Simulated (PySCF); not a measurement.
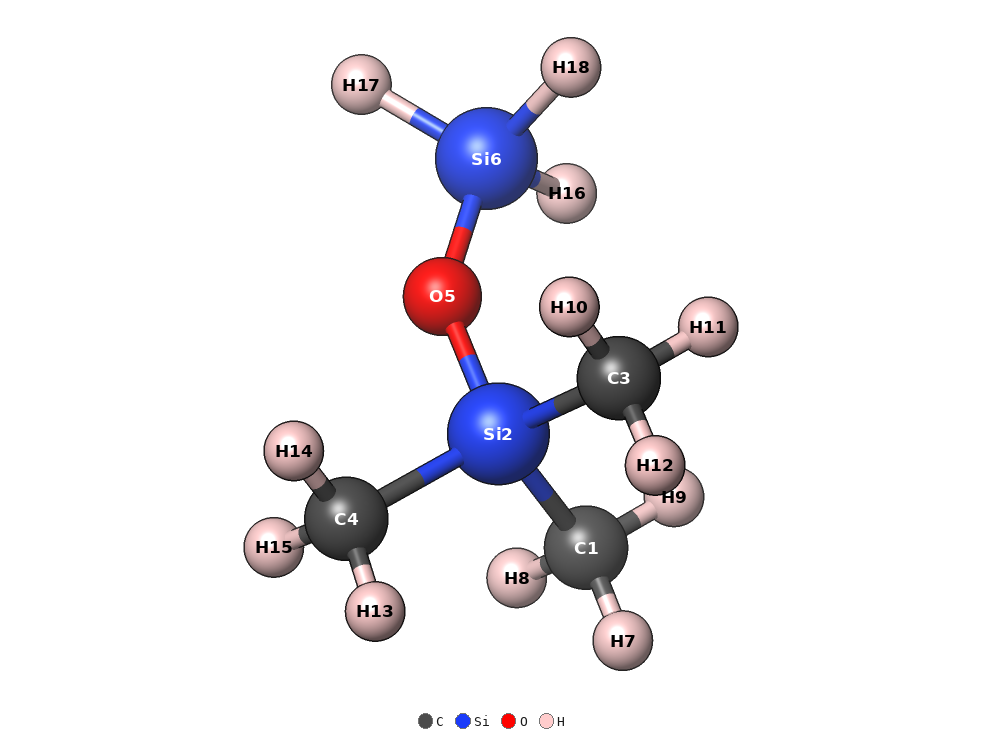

The geometry was computed by an optimisation with PBE0-D3(BJ)/def2-SVP. No frequency run is at hand to confirm it as a minimum. Properties computed with B3LYP/pcJ-1 indirect spin-spin coupling, non-relativistic, gas phase (PySCF 2.14.0). Isotopes: 13C, 1H, 17O, 29Si.

Give the spin–spin coupling constants of these pairs, with the number of bonds between them: C1/Si2, Si2/C3, Si2/C4, O5/Si6, Si6/H17, Si6/H18, Si6/H16, Si2/H12, Si2/H10, Si2/H9, Si2/H15, Si2/H17, C4/Si6.

```csv
pair,bonds apart,J (Hz)
"C1, Si2",1,−57.7
"Si2, C3",1,−57.1
"Si2, C4",1,−63.0
"O5, Si6",1,−21.6
"Si6, H17",1,−248.1
"Si6, H18",1,−227.4
"Si6, H16",1,−227.3
"Si2, H12",2,1.4
"Si2, H10",2,7.5
"Si2, H9",2,7.2
"Si2, H15",2,8.1
"Si2, H17",3,−5.5
"C4, Si6",3,−2.0
```

Cost: the B3LYP/pcJ-1 indirect spin-spin coupling run behind this (18 atoms in its input) took 93 s of wall time on one thread (processor not recorded).
